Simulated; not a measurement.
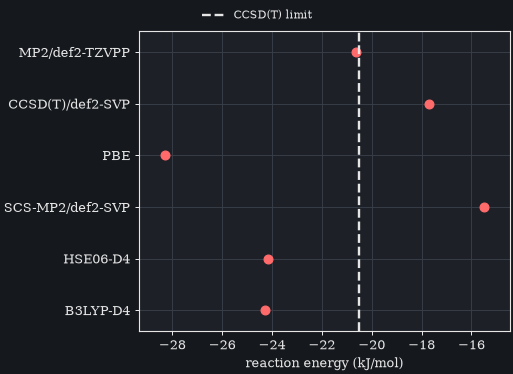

Electronic reaction energy of HfH₄S₃O ([OH][Hf]([SH])([SH])[SH]) + SnHOF₃ ([OH][Sn]([F])([F])[F]) → HfH₃S₃F ([F][Hf]([SH])([SH])[SH]) + SnH₂O₂F₂ ([OH][Sn]([OH])([F])[F]) (SMILES in brackets) at several levels (functionals in def2-TZVPP unless a basis is named), isolated molecules at PBE0-D4 triple-zeta geometries, minima by their frequencies, no zero-point or thermal terms. The line is frozen-core CCSD(T) at the basis limit (MP2 extrapolated from triple and quadruple zeta, plus CCSD(T) less MP2 in a smaller set). No dispersion term is added to PBE. The distance of MP2/def2-TZVPP, CCSD(T)/def2-SVP and SCS-MP2/def2-SVP to the limit includes basis error. Core potentials past Kr.

> What range do the values span, the line included?

From −28.3 kJ/mol (PBE) to −15.5 kJ/mol (SCS-MP2/def2-SVP).

> Give the values.

```tsv
level	kJ/mol	less CCSD(T) limit
MP2/def2-TZVPP	−20.6	−0.1
CCSD(T)/def2-SVP	−17.7	2.8
PBE	−28.3	−7.8
SCS-MP2/def2-SVP	−15.5	5.0
HSE06-D4	−24.2	−3.7
B3LYP-D4	−24.3	−3.8
CCSD(T) limit	−20.5	0.0
```

Note: outer-core shells are correlated without core-valence functions, which makes the correlated values less sure; spin-orbit coupling is left out, and with Sn and Hf it can shift these values.
